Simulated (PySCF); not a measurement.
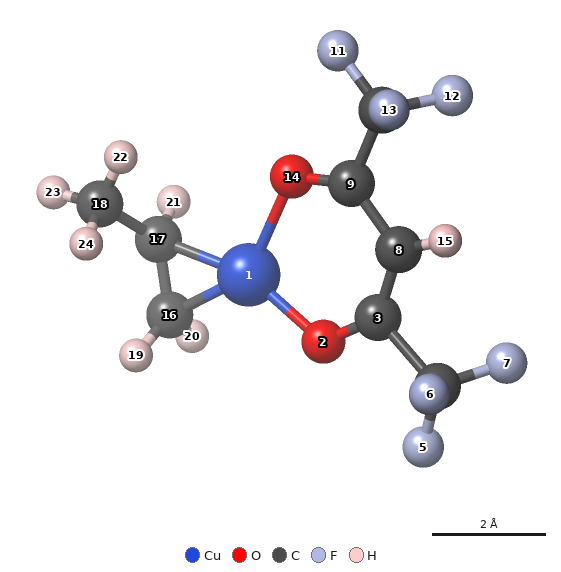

Starting structure of C8H7CuF6O2. A ball-and-stick model, seen at a tilt.

The start comes from GFN2-xTB. Its atoms were then displaced at random by about 0.03 Å.

Computed with PySCF, PBE0-D3(BJ)/def2-SVP geometry optimisation, gas phase.

```xyz
24

Cu   -0.2097   -1.1328   -0.2145
O     1.5014   -0.5536   -0.6931
C     1.7558    0.6654   -0.7085
C     3.3789    1.0120   -1.0600
F     3.9164   -0.0616   -1.5867
F     3.9521    1.4298    0.0228
F     3.3845    1.9893   -1.9494
C     1.0764    1.7990   -0.3907
C    -0.3170    1.7106    0.0496
C    -0.9906    3.0451    0.3203
F    -2.2847    2.9110    0.6693
F    -0.9264    3.8665   -0.7568
F    -0.4422    3.7290    1.2575
O    -1.0901    0.6954    0.1330
H     1.4687    2.7277   -0.4260
C    -0.5229   -2.9700   -0.2504
C    -1.6946   -2.3694    0.0821
C    -2.2392   -2.3440    1.5152
H     0.0892   -3.5111    0.4836
H    -0.4295   -3.3184   -1.2737
H    -2.5048   -2.2272   -0.7010
H    -2.6515   -1.4631    1.6862
H    -2.9508   -3.0980    1.5579
H    -1.4272   -2.5320    2.1936
```

What does the optimiser find from here?

Answer. F13 moves most after the best rigid fit: 1.27 Å. By element the largest moves are F 1.27 Å, H 0.28 Å, C 0.16 Å, O 0.12 Å, Cu 0.04 Å. Among the contacts that change: C3–C4 1.697 → 1.537 Å, Cu1–C16 1.864 → 2.019 Å, C18–H22 0.988 → 1.101 Å, Cu1–O2 1.869 → 1.963 Å. Bond angles that change, for instance: Cu1–C17–H21 111.0° → 103.5°, C4–C3–C8 110.9° → 118.1°, Cu1–O14–C9 115.8° → 122.8°. Among other motions, torsion angles change about C9–C10 by about 55°, C3–C4 by about 45°. The energy falls by 1.631 eV in 29 geometry steps.

Step by step:

```csv
step,"E − E(0), eV"
0,0.0000
1,-1.3457
2,-1.3994
3,-1.5258
4,-1.5491
5,-1.5603
6,-1.5638
7,-1.5665
8,-1.5690
9,-1.5723
10,-1.5743
11,-1.5829
12,-1.5830
13,-1.5897
14,-1.5957
15,-1.5984
16,-1.6007
17,-1.6023
18,-1.6052
19,-1.6059
20,-1.6179
21,-1.6202
22,-1.6241
23,-1.6005
24,-1.6230
25,-1.6290
26,-1.6295
27,-1.6306
28,-1.6312
29,-1.6313
```

The structure at the end:

```xyz
24

Cu   -0.2458   -1.1094   -0.2206
O     1.5404   -0.4684   -0.7211
C     1.8436    0.7448   -0.7404
C     3.3069    0.9986   -1.1349
F     3.5537    0.4725   -2.3309
F     4.1183    0.4218   -0.2527
F     3.6096    2.2956   -1.1845
C     1.0376    1.8538   -0.4479
C    -0.3026    1.7323   -0.0608
C    -1.0844    3.0163    0.2563
F    -2.1818    3.0775   -0.4922
F    -0.3740    4.1221    0.0357
F    -1.4529    3.0152    1.5360
O    -0.9815    0.6899    0.0816
H     1.4710    2.8475   -0.5224
C    -0.5197   -3.1091   -0.1701
C    -1.6949   -2.4644    0.1686
C    -2.1862   -2.2560    1.5693
H     0.1440   -3.5141    0.6025
H    -0.3434   -3.4610   -1.1913
H    -2.4325   -2.2869   -0.6261
H    -2.5636   -1.2319    1.7103
H    -3.0222   -2.9433    1.7832
H    -1.3973   -2.4437    2.3126
```

After the run, drawn alike:

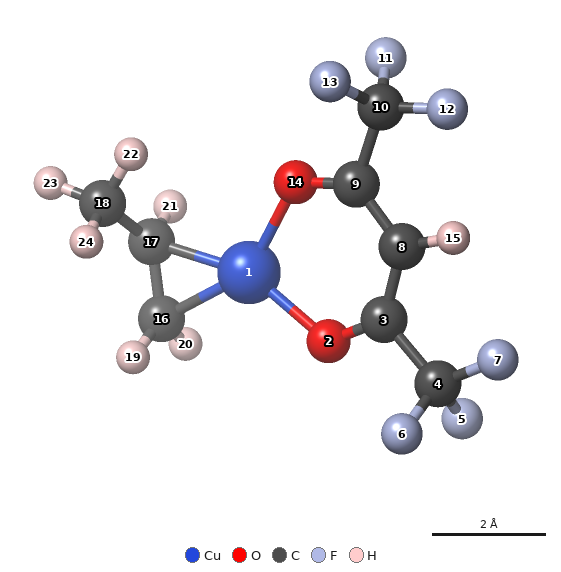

The PBE0-D3(BJ)/def2-SVP geometry optimisation behind this (24 atoms in its input) took 36 min on 2 threads of Intel Xeon Platinum 8259CL, with a peak memory of 2.5 GiB. The host was shared, so the time is rough.
